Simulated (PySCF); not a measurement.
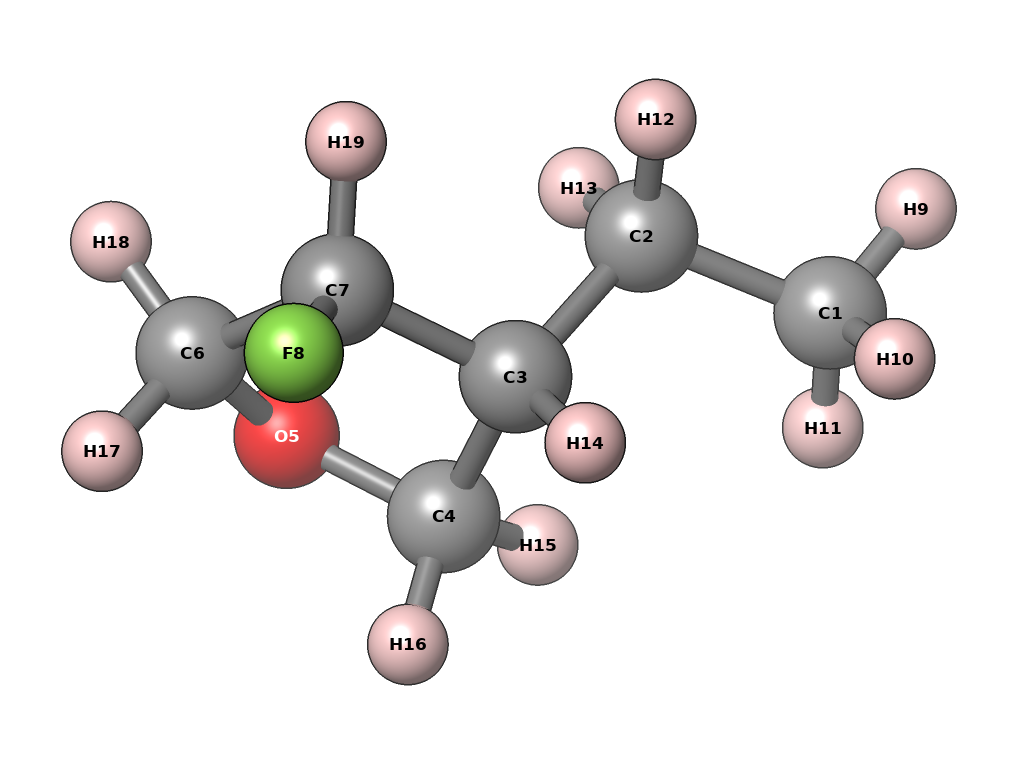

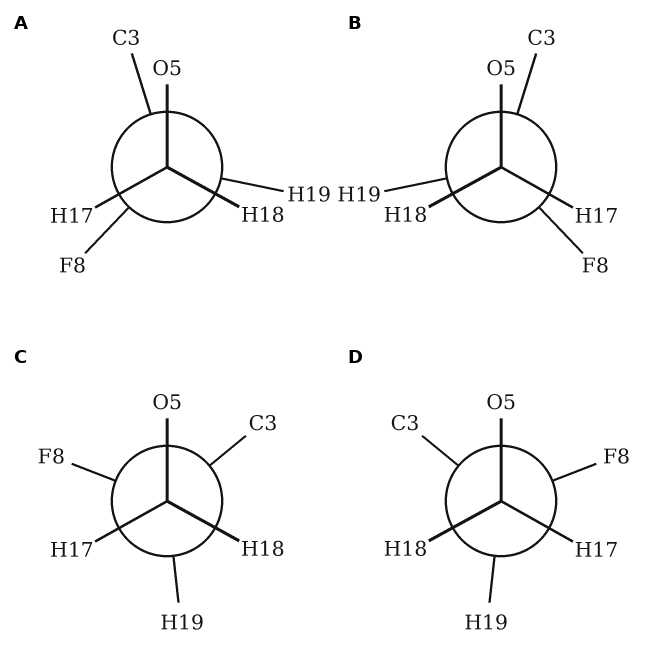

Depth is shown by fading: the farther an atom, the more it takes the colour of the background. Bonds that would overlap in a projection are set slightly apart. Geometry: an end point of a reaction path computed with GFN2-xTB.

> Which Newman projection shows the view along C6–C7, with C6 in front?

A. The torsion angle O5–C6–C7–F8 is −129°, anticlinal.

The PBE0/pcSseg-1 NMR shielding run behind this (19 atoms in its input) took 25 s of wall time on one thread of Arm Neoverse V1, with a peak memory of 0.87 GiB. The host was shared, so the time is rough.
